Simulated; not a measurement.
A series of calculations on C2H6BClO

Part 1: Relaxation

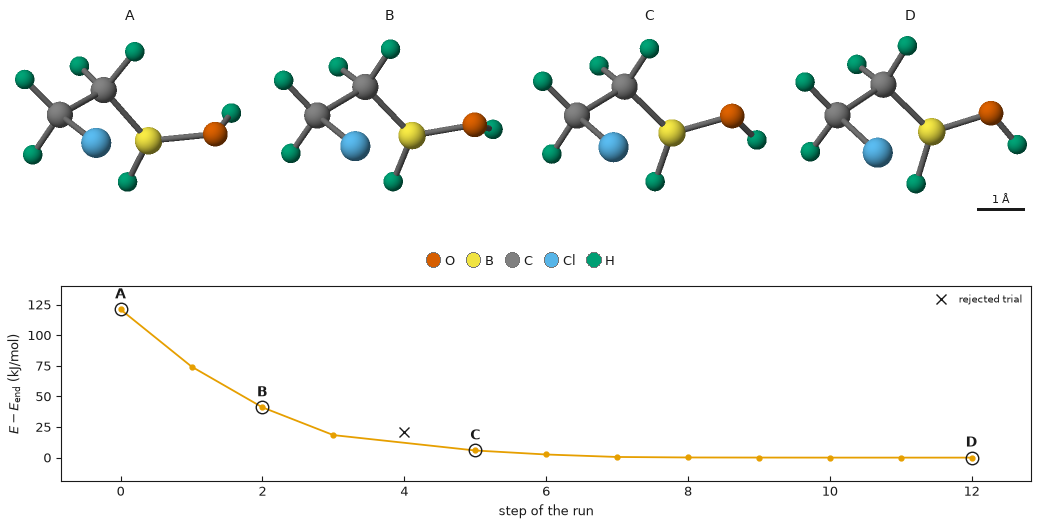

Frames of a relaxation of C₂H₆BClO, marked on the history of the run. Style: ball-and-stick. Shown from a free direction.

The run was meant to prepare an end point of a later path (torsion) calculation, from a guessed geometry; whether the relaxed structure still is that end point isn't judged here.

Method: RKS CAM-B3LYP-D4/def2-SVP. Settings: no spin polarisation; force threshold 0.015 eV/Å; at most 40 steps.

**Describe the path.**

After 11 accepted moves (12 points after the start) the energy has fallen by 121.1 kJ/mol. Largest force component: 3.5 eV/Å at the start, 0.003 eV/Å at the end. The line search rejected the trial step at point 4 of the run, counted from 0. The atom that moves furthest after the best rigid fit is an H atom (0.69 Å). Largest moves by element: H 0.69 Å, O 0.57 Å, Cl 0.27 Å, B 0.21 Å, C 0.12 Å. Some distances before and after: B–O 1.457 → 1.347 Å, C–H 1.169 → 1.101 Å, C–Cl 1.740 → 1.803 Å, B–H 1.152 → 1.215 Å. Bond angles that change, for instance: B–O–H 106.0° → 113.7°, C–C–H 104.3° → 111.7°, Cl–C–H 113.1° → 106.4°. Among other motions, groups turn about B–O by about 85°, B–C by about 20°. The run took 45 s on 2 threads of Arm Neoverse V1 (shared host), peak memory 0.26 GiB. From step 0 to 2: an H atom moves most (0.37 Å), energy −80.0 kJ/mol. From step 2 to 5: the O atom moves most (0.26 Å), energy −35.2 kJ/mol. From step 5 to 12: the Cl atom moves most (0.21 Å), energy −5.83 kJ/mol.

| step | E − E(0), kJ/mol | largest force component, eV/Å | note |
| --- | --- | --- | --- |
| 0 | 0.00 | 3.4745 |  |
| 1 | -46.67 | 1.6466 |  |
| 2 | -79.99 | 1.3724 |  |
| 3 | -102.65 | 1.6127 |  |
| 4 | -100.32 | 2.6326 | rejected |
| 5 | -115.23 | 0.5591 |  |
| 6 | -118.49 | 0.3538 |  |
| 7 | -120.52 | 0.1759 |  |
| 8 | -120.92 | 0.1457 |  |
| 9 | -121.00 | 0.1216 |  |
| 10 | -121.05 | 0.0235 |  |
| 11 | -121.05 | 0.0192 |  |
| 12 | -121.05 | 0.0030 |  |

Part 2: Relaxation

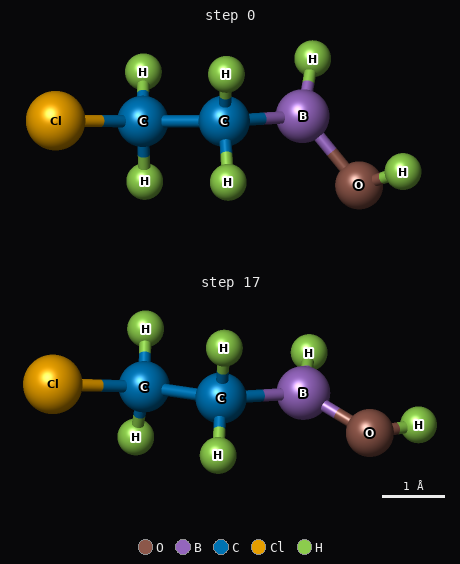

The structure of C$_{2}$H$_{6}$BClO before (top) and after (bottom) a relaxation, at one scale.

The picture is a ball-and-stick view, seen from a free direction.

The run was meant to prepare an end point of a later path (torsion) calculation, from a guessed geometry; whether the relaxed structure still is that end point isn't judged here.

The calculation used RKS CAM-B3LYP-D4/def2-SVP. Set-up: no spin polarisation; force threshold 0.015 eV/Å; at most 40 steps.

### What changed between the two?

Over 14 accepted moves (17 points after the start) the energy falls by 28.0 kcal/mol. The largest force component goes from 3.1 to 0.013 eV/Å. The line search rejected the trial steps at points 6, 11, 13 of the run, counted from 0. The O atom moves most after the best rigid fit: 0.73 Å. Largest moves by element: O 0.73 Å, H 0.64 Å, B 0.22 Å, C 0.17 Å, Cl 0.08 Å. Among the contacts that change: B–O 1.457 → 1.348 Å, C–H 1.169 → 1.101 Å, B–H 1.152 → 1.216 Å, C–Cl 1.740 → 1.799 Å. Bond angles that change, for instance: B–O–H 106.0° → 113.8°, C–C–H 104.3° → 111.9°, Cl–C–H 113.1° → 106.5°. Among other motions, groups turn about B–O by about 85°, B–C by about 30°.

Part 3: Path

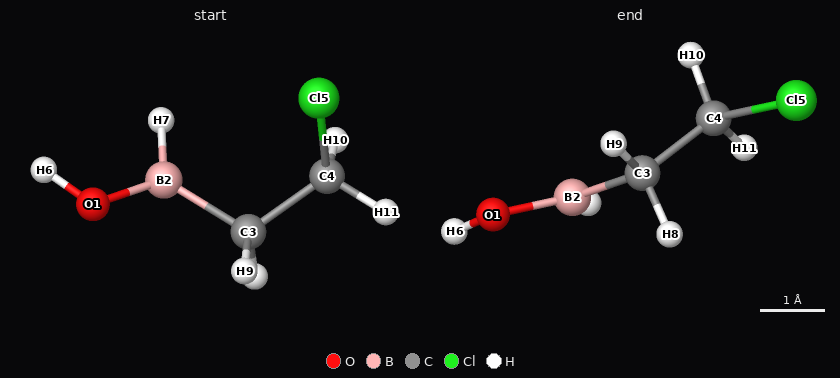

The two relaxed end points of a path for C2H6BClO. Style: ball-and-stick. Shown face on.

Level of theory: RKS CAM-B3LYP-D4/def2-SVP.

Run with 7 movable images; climbing image; force threshold 0.03 eV/Å; iteration limit 60.

Start:
```xyz
11

O     0.0265    1.6620    1.5444
B    -0.4750    0.8270    0.6136
C     0.2220   -0.5643    0.3787
C     0.2470   -0.9793   -1.0792
Cl    1.1038    0.2555   -2.0749
H    -0.4715    2.4819    1.6369
H    -1.4765    1.1386    0.0005
H    -0.3555   -1.3225    0.9428
H     1.2394   -0.5654    0.7998
H    -0.7654   -1.0613   -1.4959
H     0.7706   -1.9290   -1.2460
```

End:
```xyz
11

O    -0.2191    1.6480    1.6616
B    -0.5890    0.7592    0.7176
C     0.4655   -0.2928    0.2188
C     0.2302   -0.8001   -1.1882
Cl    1.3810   -2.1046   -1.6465
H    -0.9307    2.2326    1.9459
H    -1.7309    0.7726    0.2995
H     0.3925   -1.1450    0.9217
H     1.4895    0.0972    0.3303
H     0.3543   -0.0052   -1.9355
H    -0.7780   -1.2186   -1.3044
```

Q: What barrier does the band find between them, and by what path?

A: The highest point, image 4, lies 19.6 kJ/mol above the start and 14.9 kJ/mol above the end; the end is at +4.8 kJ/mol relative to the start. The motion is a rotation about the C3–C4 bond by about 125°. No bond forms or breaks between the ends. Bond angles that change up to the highest image, for instance: B2–C3–H9 110.7° → 106.6°, B2–C3–C4 113.1° → 116.5°. The band converged in 33 iterations. The largest component of the band force went from 22 to 0.027 eV/Å. The climbing image converged on the top of the path. Its vibrational analysis gives one imaginary mode (130i cm⁻¹), as a transition state must have.

Energies of the converged images:

```tsv
image	path (Å)	E (kJ/mol)
0	0.00	0.0
1	0.60	1.5
2	1.20	7.1
3	1.80	15.6
4	2.39	19.6
5	3.06	15.3
6	3.72	7.7
7	4.38	5.1
8	5.04	4.8
```

The geometry at the top of the path:

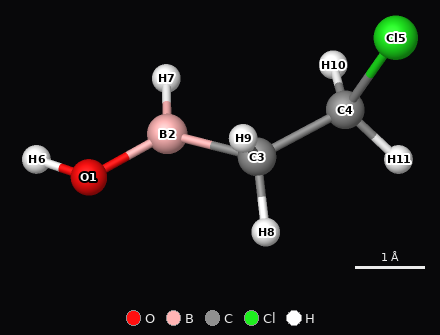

Cost: 11 min on 2 threads of Arm Neoverse V1, with other jobs on the host, peak memory 0.27 GiB.
